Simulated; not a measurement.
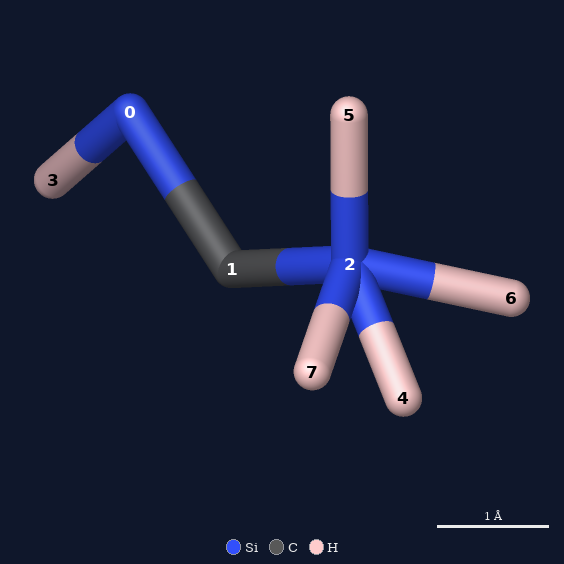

The structure as it stands in the input. Atoms are numbered from 0, in the order of the input.

Input file:

```yaml
crystal:
  periodic: [false, false, false]
  atoms:
    - {symbol: Si, position_ang: [-1.540451, 1.220613, -0.669340]}
    - {symbol: C, position_ang: [-0.206334, 0.052298, -0.659576]}
    - {symbol: Si, position_ang: [0.644423, -0.395025, 0.872116]}
    - {symbol: H, position_ang: [-1.861686, 1.204166, -2.195882]}
    - {symbol: H, position_ang: [1.497909, -1.529727, 0.892480]}
    - {symbol: H, position_ang: [0.086578, 0.328791, 2.059854]}
    - {symbol: H, position_ang: [2.131888, -0.119509, 0.912181]}
    - {symbol: H, position_ang: [0.602342, -1.858763, 1.253953]}
basis:
  gaussian: {orbitals: def2-SVPD}
total_charge: -1
hamiltonian: {xc: pbe, dispersion: d4}
relax: {f_tol: 0.03, max_steps: 250}
```

It was started with:

```sh
dft run in.yaml --threads 2 --pin off --events-out ev --progress --plain --max-ram 4352MiB
```

What the program printed (its end):

```
mean field -16855.25430171 eV, -619.4191706863 hartree, gradient 1.2e-5 eV, S^2 0.000000; 1 other end points of the search recorded, 0 dependent functions left out
the calculation of the forces begins
reference -16855.25435125 eV, -619.4191725069 hartree; 20, 20 occupied and 88, 88 virtual orbitals, 945 factors
Total energy: -16855.46998008 eV, -619.4270967200 hartree
Atom 0 at    -1.270047    -0.291559    -1.309464 Å, force     0.016774     0.018286     0.010184 eV/Å
Atom 1 at    -0.235552     0.489874    -0.129600 Å, force    -0.010785    -0.006644    -0.013176 eV/Å
Atom 2 at     0.892702     0.712274     1.160211 Å, force     0.009153     0.008875    -0.002478 eV/Å
Atom 3 at    -1.833072     1.011708    -1.976575 Å, force     0.001062    -0.009522     0.008848 eV/Å
Atom 4 at     0.479162    -3.053985     0.584018 Å, force    -0.000781     0.005297     0.001629 eV/Å
Atom 5 at     0.478977     1.164696     2.547903 Å, force    -0.000011    -0.000781    -0.004457 eV/Å
Atom 6 at     2.327544     1.151684     0.932087 Å, force    -0.015328    -0.008585     0.001669 eV/Å
Atom 7 at     0.514955    -2.281848     0.657206 Å, force    -0.000085    -0.006927    -0.002219 eV/Å
Dipole moment:     0.271436     0.100819     0.309371 e Å
```

The run behind this (8 atoms in its input) took 49 s of wall time on 2 threads of Arm Neoverse V2. The host was shared, and the program was a development build.
